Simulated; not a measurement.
# Amorphous Si₀.₅Ge₀.₅: density of states by PBEsol, PBE and r²SCAN

Amorphous Si₀.₅Ge₀.₅. The cell has 72 atoms. It was melted and quenched with a classical force field, then relaxed with PBE. The same atoms were then run with PBEsol, PBE and r²SCAN, each at the Γ point alone. Each curve has its zero at its own highest filled level.

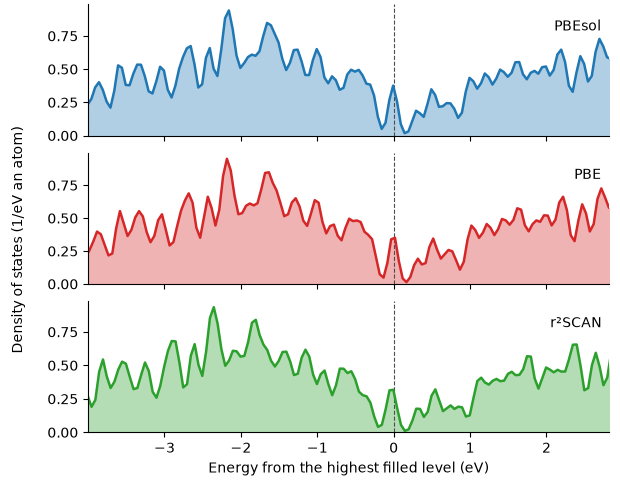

```
functional  gap (eV)
    PBEsol      0.31
       PBE      0.31
    r²SCAN      0.32
```

From PBEsol to r²SCAN the gap grows by 0.01 eV, from 0.31 to 0.32 eV.

Values given without a source come from calculations.

Wall times of the underlying runs (SCF and DOS, SiGe, 72 atoms, k-mesh 1×1×1), all on 4 threads of Arm Neoverse V1, shared host:

| level | cutoff | wall time |
| --- | --- | --- |
| PBE | 420 eV | 28 s |
| r2SCAN | 500 eV | 77 s |
| PBEsol | 420 eV | 29 s |
